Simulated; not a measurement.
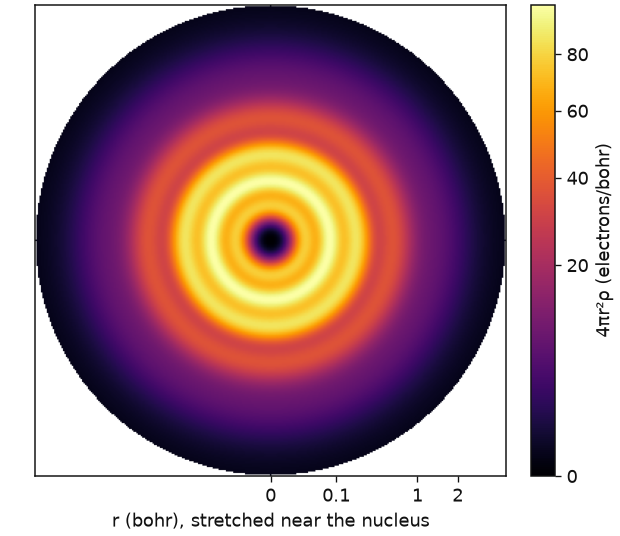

The radial density 4πr²ρ as a disc about the nucleus, with the radius drawn as r to the power 0.35. There are 4 maxima, at r = 0.0173, 0.0758, 0.213 and 0.593 bohr, parted by minima at 0.0333, 0.140 and 0.434 bohr, inside which lie 2.0, 11.2 and 29.0 electrons. The configuration has 6 principal shells, so not every shell has a maximum of its own.

**Atomic calculation, with input and output: Ce³⁺**

The Ce³⁺ ion in the configuration [Kr] 4d10 4f1 5s2 5p5.5 6s0.5 (4f5/2: 1, 5p1/2: 2, 5p3/2: 3.5). Computed at this level: Dirac Kohn-Sham, LDA (Slater exchange, Perdew-Wang correlation), spin-unpolarised, spherical densities, finite nucleus (the in-house radial solver).

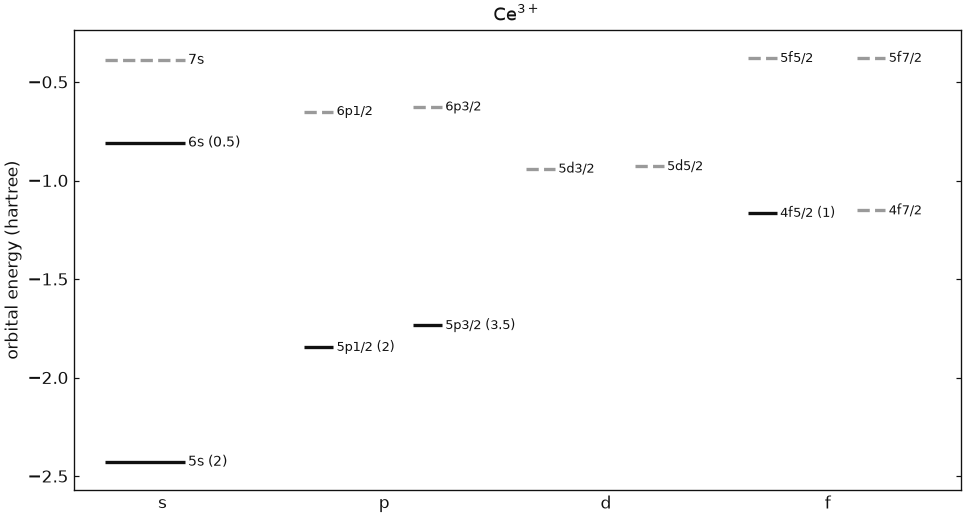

The outer levels are drawn by angular momentum (occupations in brackets, the lower j at the left of each column, empty levels dashed). The highest occupied level is 6s at −0.809 hartree. The highest 4 occupied levels, from the top down, are 6s (−0.809 hartree), 4f5/2 (−1.16 hartree), 5p3/2 (−1.73 hartree), 5p1/2 (−1.84 hartree). The lowest empty level drawn is 4f7/2 at −1.15 hartree, below the highest occupied one, so this filling isn't the aufbau one. Spin-orbit splittings: 5f 0.000796 hartree, 6p 0.0231 hartree, 5d 0.0125 hartree, 4f 0.0129 hartree. The order isn't aufbau: the empty 4f7/2, 5d3/2 and 5d5/2 levels lie under the highest occupied one.

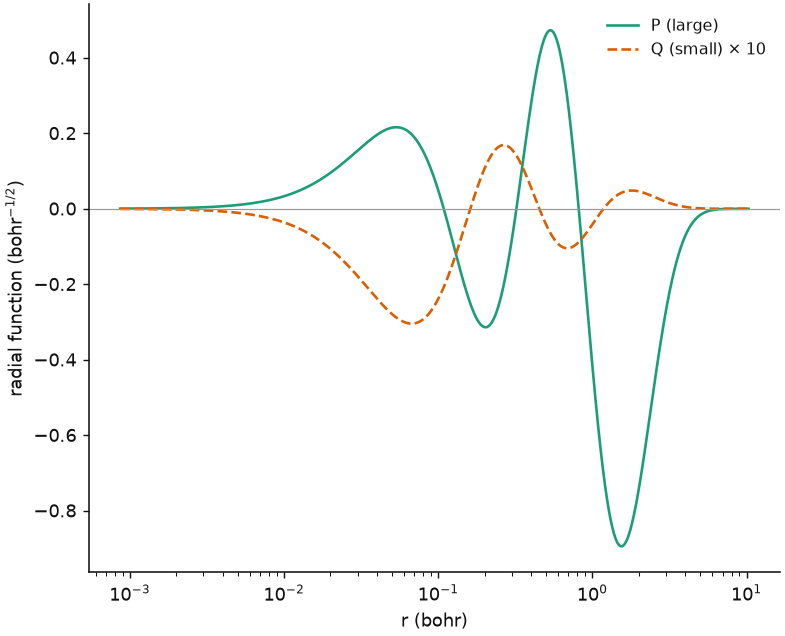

The large and small radial components of one occupied spinor. It is 5p3/2. The spinor has κ = −2: the large component has l = 1 and 3 radial nodes (r = 0.109, 0.322 and 0.816 bohr), the small one has l = 2. The small component carries 0.017 % of the norm; ⟨r⟩ = 1.72 bohr and the eigenvalue is −47.2 eV. The nodes of P give n − l − 1 and its extent picks the shell; Q has as many nodes as P for κ < 0 and one more for κ > 0.

Input and output of the run follow.

### Input
```
Z 58
configuration [Kr] 4d10 4f1 5s2 5p5.5 6s0.5 5d0 6p0 7s0 5f0
relativity Dirac
functional lda,pw
spin unpolarised
j_filling energy
nucleus finite rms 4.8771 fm
c 137.035999084
```

Energies in input and log are in hartree, lengths in bohr (the nuclear radius in fm).

The run was one of a batch that the task file lists, launched with:
```bash
python <driver script> task.json out
```

### The program's output
```
1s1/2   1   2.0000       -1477.93507666
2s1/2   1   2.0000        -237.41005667
2p1/2   1   2.0000        -224.31953186
2p3/2   1   4.0000        -207.92843307
3s1/2   1   2.0000         -51.86812571
3p1/2   1   2.0000         -46.30948451
3p3/2   1   4.0000         -43.08987816
3d3/2   1   4.0000         -33.32885855
3d5/2   1   6.0000         -32.63662853
4s1/2   1   2.0000         -11.25217368
4p1/2   1   2.0000          -9.18711927
4p3/2   1   4.0000          -8.49029168
4d3/2   1   4.0000          -5.09234078
4d5/2   1   6.0000          -4.97023176
4f5/2   1   1.0000          -1.16440704
4f7/2   1   0.0000          -1.15153276
5s1/2   1   2.0000          -2.42797348
5p1/2   1   2.0000          -1.84471568
5p3/2   1   3.5000          -1.73394345
6s1/2   1   0.5000          -0.80853154
5d3/2   1   0.0000          -0.93996436
5d5/2   1   0.0000          -0.92749850
6p1/2   1   0.0000          -0.65080189
6p3/2   1   0.0000          -0.62774897
7s1/2   1   0.0000          -0.38925472
5f5/2   1   0.0000          -0.37866077
5f7/2   1   0.0000          -0.37786487
Etot -8856.381854696408
Ekin 9498.602921601647
Encl -21524.857396000385
Eh 3372.4771705333815
Exc -202.60455083105117
err 3.364935819671133e-09
it 14
```

### Orbitals

| orbital | occupation | energy (eV) | ⟨r⟩ (bohr) | outer maximum (bohr) |
| --- | --- | --- | --- | --- |
| 1s | 2 | −40216.7 | 0.02459 | 0.0158 |
| 2s | 2 | −6460.3 | 0.1048 | 0.0893 |
| 2p1/2 | 2 | −6104.0 | 0.08798 | 0.0680 |
| 2p3/2 | 4 | −5658.0 | 0.09418 | 0.0733 |
| 3s | 2 | −1411.4 | 0.2787 | 0.255 |
| 3p1/2 | 2 | −1260.1 | 0.2683 | 0.242 |
| 3p3/2 | 4 | −1172.5 | 0.2805 | 0.253 |
| 3d3/2 | 4 | −906.924 | 0.2515 | 0.203 |
| 3d5/2 | 6 | −888.088 | 0.2553 | 0.206 |
| 4s | 2 | −306.187 | 0.6376 | 0.593 |
| 4p1/2 | 2 | −249.994 | 0.6561 | 0.602 |
| 4p3/2 | 4 | −231.033 | 0.6837 | 0.627 |
| 4d3/2 | 4 | −138.570 | 0.7386 | 0.648 |
| 4d5/2 | 6 | −135.247 | 0.7484 | 0.656 |
| 5s | 2 | −66.069 | 1.492 | 1.36 |
| 5p1/2 | 2 | −50.197 | 1.651 | 1.48 |
| 5p3/2 | 3.5 | −47.183 | 1.723 | 1.54 |
| 4f5/2 | 1 | −31.685 | 1.038 | 0.703 |
| 4f7/2 | 0 | −31.335 | 1.047 | 0.708 |
| 5d3/2 | 0 | −25.578 | 2.284 | 1.96 |
| 5d5/2 | 0 | −25.239 | 2.312 | 1.99 |
| 6s | 0.5 | −22.001 | 3.324 | 3.12 |
| 6p1/2 | 0 | −17.709 | 3.769 | 3.54 |
| 6p3/2 | 0 | −17.082 | 3.890 | 3.67 |
| 7s | 0 | −10.592 | 6.109 | 6.08 |
| 5f5/2 | 0 | −10.304 | 4.437 | 3.96 |
| 5f7/2 | 0 | −10.282 | 4.449 | 3.98 |

### Key numbers

| quantity | value |
| --- | --- |
| outcome | converged |
| total energy | −8856.3819 hartree |
| kinetic energy | 9498.6029 hartree |
| electron–nucleus energy | −21524.8574 hartree |
| Hartree energy | 3372.4772 hartree |
| exchange–correlation energy | −202.604551 hartree |
| radius at density 0.001 e/bohr³ | 3.91 bohr |
| SCF iterations | 14 |
| hardware | 1 CPU thread, shared host |

The run behind this took 0.21 s on one thread (processor not recorded).
